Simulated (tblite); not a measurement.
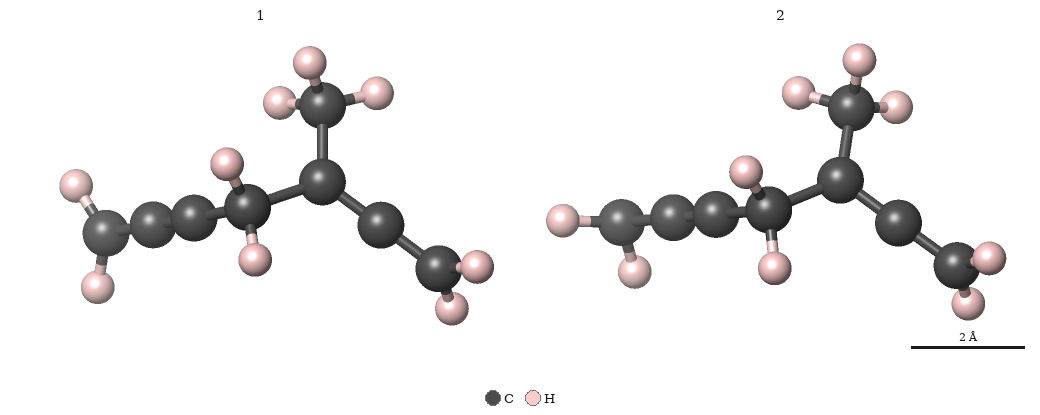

Two geometries of C$_{8}$H$_{9}$ (multiplicity 2), drawn at one scale. One is the start of a relaxation, the other its converged end. Style: ball-and-stick. Shown at a tilt.

Level of theory: tblite, GFN2-xTB geometry optimisation, gas phase. 

Which geometry has the lower energy?

Answer. Structure 1 is the relaxed one. Over 143 geometry steps the energy falls by 22.6 kcal/mol. The atom that moves furthest after the best rigid fit is an H atom (1.04 Å). Largest moves by element: H 1.04 Å, C 0.27 Å. Near-neighbour distances that change, for instance: C–C 1.483 → 1.350 Å, C–C 1.500 → 1.443 Å, C–C 1.456 → 1.501 Å, C–H 1.125 → 1.091 Å. Bond angles that change, for instance: C–C–H 109.3° → 120.7°, C–C–C 126.5° → 115.6°, H–C–H 127.0° → 116.3°. Among other motions, groups turn about C–C by about 25°. Cost: 2.5 s on 1 thread of AMD EPYC, with other jobs on the host.
